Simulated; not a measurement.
# Band gap in an electric field: 1T-MgI₂ three layers, AA

Runs of 1T-MgI₂ three layers, AA, by PBE; each point is a run of its own. Spin–orbit coupling is left out.

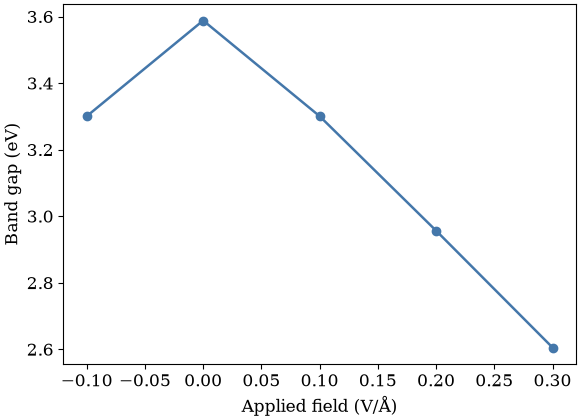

Without a field the gap is 3.59 eV; at 0.3 V/Å it is 2.61 eV.

Unless a measurement is named, the values are calculated.

Measured cost of this study's runs, whether or not they are used above (PBE-D3(BJ), MgI2, 9 atoms, k-mesh 12×12×1, cutoff 420 eV), all on 4 threads of Intel Xeon at 2.50GHz (Skylake/Cascade Lake), shared host:

| run | runs | wall time |
| --- | --- | --- |
| SCF, bands and DOS | 1 | 92 s |
| SCF and bands | 4 | 90 to 96 s each |
